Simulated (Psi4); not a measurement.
## BH2Br: single-point calculation

System: BH2Br, SMILES BBr.
Method: MP4(SDQ)/def2-SVPD, RHF (Psi4 1.11).

The geometry comes from this level: PBE0-D4/def2-TZVP.

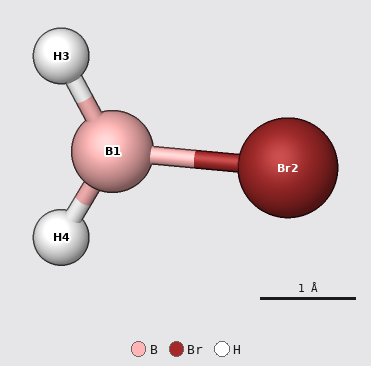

Fig. 1: The input geometry (ball-and-stick view, seen at a tilt; atoms are numbered from 1 in the order of the input). Bond lengths as drawn: B–Br 1.89 Å and B–H 1.19 Å.

### The input (input.json)
```
{
 "schema_name": "qcschema_input",
 "schema_version": 1,
 "molecule": {
  "schema_name": "qcschema_molecule",
  "schema_version": 2,
  "symbols": ["B", "Br", "H", "H"],
  "geometry": [-0.29082885, 0.04724315, -0.18311446, 2.77808638, -0.68672647, 1.49439542, -2.09986367, -1.16652794, 0.3622605, -0.28251406, 1.69206077, -1.7119029],
  "molecular_charge": 0,
  "molecular_multiplicity": 1
 },
 "driver": "energy",
 "model": {
  "method": "mp4(sdq)",
  "basis": "def2-SVPD"
 },
 "keywords": {
  "reference": "rhf",
  "freeze_core": true,
  "diis_max_vecs": 20
 }
}
```

Run on 1 thread of AMD EPYC (Zen 3), 64 GiB of memory available, shared host.

Command:
```bash
psi4 --qcschema input.json -n 1 --memory 1600MB
```

### Output
```
Psi4 1.11 release

   => Loading Basis Set <=

    Name: DEF2-SVPD
    Role: ORBITAL
    Keyword: BASIS

         ---------------------------------------------------------
                                   SCF
                              RHF Reference
                        1 Threads,   1525 MiB Core
         ---------------------------------------------------------

  ==> Geometry <==

    Molecular point group: c1
    Full point group: C1

    Geometry (in Bohr), charge = 0, multiplicity = 1:

       Center              X                  Y                   Z               Mass
    ------------   -----------------  -----------------  -----------------  -----------------
         B           -2.614425365434     0.625268476745    -1.429089365769    11.009305360000
         BR           0.454489864566    -0.108701143255     0.248420514231    78.918337600000
         H           -4.423460185434    -0.588502613255    -0.883714405769     1.007825032230
         H           -2.606110575434     2.270086096745    -2.957877805769     1.007825032230

  Running in c1 symmetry.

  Rotational constants: A =      7.57234  B =      0.38124  C =      0.36296 [cm^-1]
  Rotational constants: A = 227012.97668  B =  11429.20803  C =  10881.37381 [MHz]
  Nuclear repulsion =   67.589326522523720

  Charge       = 0
  Multiplicity = 1
  Electrons    = 42
  Nalpha       = 21
  Nbeta        = 21

  ==> Algorithm <==

  SCF Algorithm Type is PK.
  DIIS enabled.
  MOM disabled.
  Fractional occupation disabled.
  Guess Type is SAD.
  Energy threshold   = 1.00e-08
  Density threshold  = 1.00e-08
  Integral threshold = 1.00e-12

  ==> Primary Basis <==

  Basis Set: DEF2-SVPD
    Blend: DEF2-SVPD
    Number of shells: 31
    Number of basis functions: 77
    Number of Cartesian functions: 83
    Spherical Harmonics?: true
    Max angular momentum: 2

  ==> Integral Setup <==

  Using in-core PK algorithm.
   Calculation information:
      Number of atoms:                   4
      Number of AO shells:              31
      Number of primitives:             59
      Number of atomic orbitals:        83
      Number of basis functions:        77

      Integral cutoff                 1.00e-12
      Number of threads:                 1

  Performing in-core PK
  Using 9021012 doubles for integral storage.
  We computed 121537 shell quartets total.
  Whereas there are 123256 unique shell quartets.

  ==> DiskJK: Disk-Based J/K Matrices <==

    J tasked:                  Yes
    K tasked:                  Yes
    wK tasked:                  No
    Memory [MiB]:             1144
    Schwarz Cutoff:          1E-12

  Minimum eigenvalue in the overlap matrix is 9.2192251570E-04.
  Reciprocal condition number of the overlap matrix is 1.4803668669E-04.
    Using symmetric orthogonalization.

  ==> Pre-Iterations <==

  SCF Guess: Superposition of Atomic Densities via on-the-fly atomic UHF (no occupation information).

   -------------------------
    Irrep   Nso     Nmo
   -------------------------
     A         77      77
   -------------------------
    Total      77      77
   -------------------------

  ==> Iterations <==

                        Total Energy        Delta E     RMS |[F,P]|

   @RHF iter SAD: -2595.79505978118641   -2.59580e+03   0.00000e+00
   @RHF iter   1: -2597.76576495012478   -1.97071e+00   1.37524e-02 ADIIS/DIIS
   @RHF iter   2: -2597.90005715248071   -1.34292e-01   7.31447e-03 ADIIS/DIIS
   @RHF iter   3: -2597.94799644015029   -4.79393e-02   3.54851e-04 ADIIS/DIIS
   @RHF iter   4: -2597.94849802977433   -5.01590e-04   7.87093e-05 DIIS
   @RHF iter   5: -2597.94855763949818   -5.96097e-05   3.00227e-05 DIIS
   @RHF iter   6: -2597.94856915769924   -1.15182e-05   7.45373e-06 DIIS
   @RHF iter   7: -2597.94857001935134   -8.61652e-07   1.16607e-06 DIIS
   @RHF iter   8: -2597.94857003590641   -1.65551e-08   2.41646e-07 DIIS
   @RHF iter   9: -2597.94857003634115   -4.34738e-10   4.96785e-08 DIIS
   @RHF iter  10: -2597.94857003636753   -2.63753e-11   8.63561e-09 DIIS
  Energy and wave function converged.

  ==> Post-Iterations <==

    Orbital Energies [Eh]
    ---------------------

    Doubly Occupied:

       1A   -489.982830     2A    -65.150316     3A    -58.521937
       4A    -58.521510     5A    -58.521051     6A     -9.841248
       7A     -7.679152     8A     -7.455616     9A     -7.451496
      10A     -7.449343    11A     -3.197858    12A     -3.196291
      13A     -3.193909    14A     -3.189785    15A     -3.189549
      16A     -1.034660    17A     -0.695888    18A     -0.556182
      19A     -0.510413    20A     -0.443090    21A     -0.410864

    Virtual:

      22A      0.055713    23A      0.070137    24A      0.092818
      25A      0.099690    26A      0.113417    27A      0.138931
      28A      0.177268    29A      0.196109    30A      0.211851
      31A      0.231739    32A      0.262942    33A      0.278395
      34A      0.280924    35A      0.302331    36A      0.314611
      37A      0.343816    38A      0.345699    39A      0.358344
      40A      0.385862    41A      0.413226    42A      0.441820
      43A      0.447660    44A      0.480522    45A      0.488675
      46A      0.527256    47A      0.570209    48A      0.617468
      49A      0.736792    50A      0.753629    51A      0.873395
      52A      0.885416    53A      0.889945    54A      0.925232
      55A      0.933418    56A      1.059309    57A      1.074090
      58A      1.146623    59A      1.182851    60A      1.207403
      61A      1.327187    62A      1.394027    63A      1.428797
      64A      1.669513    65A      1.719558    66A      1.726852
      67A      2.080231    68A      2.180609    69A      2.246482
      70A      2.415646    71A      2.898934    72A      2.916953
      73A      4.038005    74A      4.040117    75A      4.063553
      76A      4.097327    77A      4.230111

    Final Occupation by Irrep:
              A
    DOCC [    21 ]
    NA   [    21 ]
    NB   [    21 ]

  @RHF Final Energy: -2597.94857003636753

   => Energetics <=

    Nuclear Repulsion Energy =             67.5893265225237201
    One-Electron Energy =               -3750.6898180600765045
    Two-Electron Energy =                1085.1519215011851429
    Total Energy =                      -2597.9485700363675278

Computation Completed

Properties will be evaluated at   0.000000,   0.000000,   0.000000 [a0]

Properties computed using the SCF density matrix

 Multipole Moments:

 ------------------------------------------------------------------------------------
     Multipole            Electronic (a.u.)      Nuclear  (a.u.)        Total (a.u.)
 ------------------------------------------------------------------------------------

 L = 1.  Multiply by 2.5417464519 to convert [e a0] to [Debye]
 Dipole X            :          3.8587243           -4.1945523           -0.3358281
 Dipole Y            :         -0.9231047            1.0033859            0.0802812
 Dipole Z            :          2.1086455           -2.2923210           -0.1836755
 Magnitude           :                                                    0.3911039

 ------------------------------------------------------------------------------------

	total time  =          2 seconds =       0.03 minutes
 MINTS: Wrapper to libmints.

   Calculation information:
      Number of threads:                 1
      Number of atoms:                   4
      Number of AO shells:              31
      Number of SO shells:              31
      Number of primitives:             59
      Number of atomic orbitals:        83
      Number of basis functions:        77

      Number of irreps:                  1
      Integral cutoff                 1.00e-12
      Number of functions per irrep: [  77 ]

 OEINTS: Overlap, kinetic, potential, dipole, and quadrupole integrals
         stored in file 35.

      Computing two-electron integrals...done
      Computed 4119231 non-zero two-electron integrals.
        Stored in file 33.

        ==> Transform all two-electron integrals <==

	Presorting SO-basis two-electron integrals.
	Sorting File: SO Ints (nn|nn) nbuckets = 1
	Constructing frozen core operators
	Starting first half-transformation.
	Sorting half-transformed integrals.
	First half integral transformation complete.
	Starting second half-transformation.
	Two-electron integral transformation complete.

	total time  =          3 seconds =       0.05 minutes

        **********************************************************
        *                                                        *
        *                   CCSD Integral Sort                   *
        *                                                        *
        **********************************************************

        CC integral sort will use                    116.60 mb

        Number of (ab|cd) temporary files:                2
        Number of (ab|ci) temporary files:                3
        Starting temporary file number:                 270

        Initial sort........done.

        Sort (IJ|KL)........done.
        Sort (IJ|KA) 1/2....done.
        Sort (IJ|KA) 2/2....done.
        Sort (IA|JB)........done.
        Sort (IJ|AB)........done.
        Sort (IA|BC) 1/3....done.
        Sort (IA|BC) 2/3....done.
        Sort (IA|BC) 3/3....done.
        Sort (AB|CD) 1/2....done.
        Sort (AB|CD) 2/2....done.

	total time  =          1 seconds =       0.02 minutes

        *****************************************************
        *                                                   *
        *                        MP4                        *
        *                                                   *
        *****************************************************

  ==> Input parameters <==

        Freeze core orbitals?                 yes
        Use frozen natural orbitals?           no
        r_convergence:                  1.000e-07
        e_convergence:                  1.000e-06
        Number of DIIS vectors:                20
        Number of frozen core orbitals:        10
        Number of active occupied orbitals:    11
        Number of active virtual orbitals:     56
        Number of frozen virtual orbitals:      0

  ==> Memory <==

        available memory =                           1525.88 mb
        minimum memory requirements for QCISD =         8.75 mb

  ==> Define tiling <==

        v(ab,cd) diagrams will be evaluated in   1 blocks.
        v(ab,ci) diagrams will be evaluated in   1 blocks over ov2.
        v(ab,ci) diagrams will be evaluated in   1 blocks over ov.

  Allocate cpu memory (    28.19 mb).....done.
  Initialize cpu memory..................done.

  ==> MP4(SDQ) <==

        1st-order doubles amplitudes...............done.
        MP2 energy.................................done.
        MP3 energy.................................done.
        2nd-order singles and doubles amplitudes...done.
        MP4(SD)....................................done.
        MP4(Q).....................................done.

        OS MP2 correlation energy:            -0.235678765860
        SS MP2 correlation energy:            -0.090959281171
        MP2 correlation energy:               -0.326638047030
      * MP2 total energy:                  -2598.275208083398

        OS MP2.5 correlation energy:          -0.244589207254
        SS MP2.5 correlation energy:          -0.088441372675
        MP2.5 correlation energy:             -0.333030579930
      * MP2.5 total energy:                -2598.281600616297

        OS MP3 correlation energy:            -0.253499648648
        SS MP3 correlation energy:            -0.085923464180
        MP3 correlation energy:               -0.339423112829
      * MP3 total energy:                  -2598.287993149196

        OS MP4(SDQ) correlation energy:       -0.259143937604
        SS MP4(SDQ) correlation energy:       -0.083370668511
        MP4(SDQ) correlation energy:          -0.345185500861
      * MP4(SDQ) total energy:             -2598.293755537228

	total time  =          0 seconds =       0.00 minutes

    Psi4 run time: 0:00:06.96
```

### File result.json
```
{
 "driver": "energy",
 "model": {
  "method": "mp4(sdq)",
  "basis": "def2-SVPD"
 },
 "success": true,
 "return_result": -2598.293755537228,
 "properties": {
  "calcinfo_nbasis": 77,
  "calcinfo_nmo": 77,
  "calcinfo_nalpha": 21,
  "calcinfo_nbeta": 21,
  "calcinfo_natom": 4,
  "nuclear_repulsion_energy": 67.58932652252372,
  "return_energy": -2598.293755537228,
  "scf_one_electron_energy": -3750.6898180600765,
  "scf_two_electron_energy": 1085.1519215011851,
  "scf_dipole_moment": [-0.33582807664766134, 0.08028119793797694, -0.18367550762795704],
  "scf_total_energy": -2597.9485700363675,
  "scf_iterations": 10,
  "mp2_same_spin_correlation_energy": -0.09095928117067298,
  "mp2_opposite_spin_correlation_energy": -0.23567876585973774,
  "mp2_singles_energy": 0.0,
  "mp2_doubles_energy": -0.3266380470304107,
  "mp2_correlation_energy": -0.3266380470304107,
  "mp2_total_energy": -2598.275208083398
 }
}
```

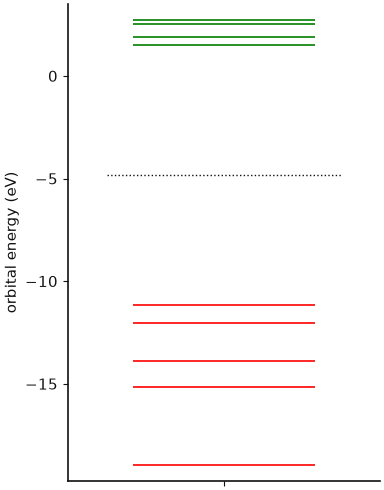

Fig. 2: Orbital energies near the frontier (SCF reference); the dotted line parts filled from empty levels, and levels within 0.02 eV of each other stand side by side. Highest filled −11.18 eV, lowest empty 1.52 eV, 12.70 eV apart.

### Summary

```csv
quantity,value
outcome,converged
total energy,−2598.293756 hartree
SCF energy,−2597.948570 hartree
MP2 energy,−2598.275208 hartree
correlation energy,−0.345186 hartree
basis functions,77
HOMO of the SCF reference,−11.18 eV
LUMO of the SCF reference,1.52 eV
wall time,9 s
peak memory,0.41 GiB
```

### Notes

Settings chosen away from the usual ones: diis_max_vecs set to 20.
